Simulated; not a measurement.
# Layer-resolved density of states of Pb(531)

The density of states of Pb(531), projected onto the atoms of each layer (PBE-D3(BJ), 10 × 10 k-points in the plane). Symbols along the top name the layers, the dashed line is the Fermi level. The brightest or darkest 1 % of values share one colour.

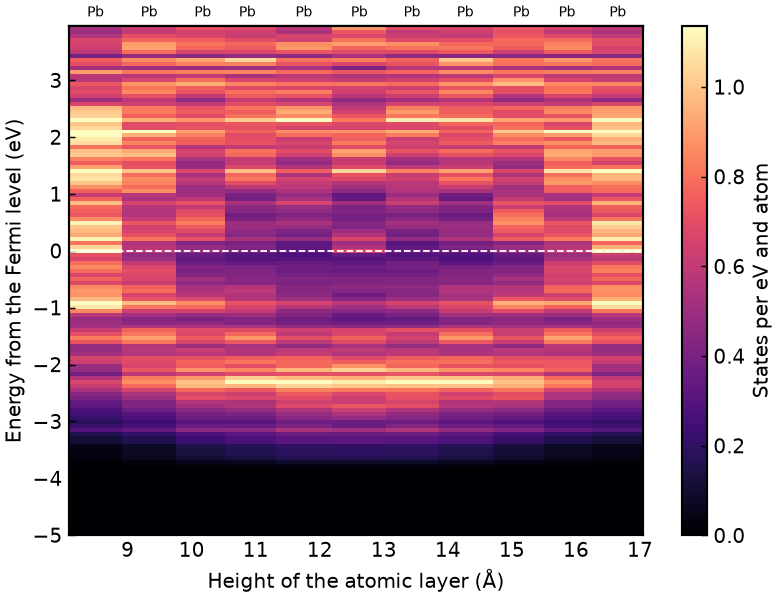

Within 1 eV of the Fermi level the lowest layer holds 0.88 states per eV and atom, the topmost 0.85 and the middle one 0.44. Near the lower face the layers keep the bulk's spacing, near the upper one they are relaxed. Spin–orbit coupling is left out.

Unless a measurement is named, the values are calculated.

Measured cost: 3.2 min on 4 threads of Arm Neoverse V2, shared host (SCF and DOS, PBE-D3(BJ), Pb, 11 atoms, k-mesh 10×10×1, cutoff 420 eV).
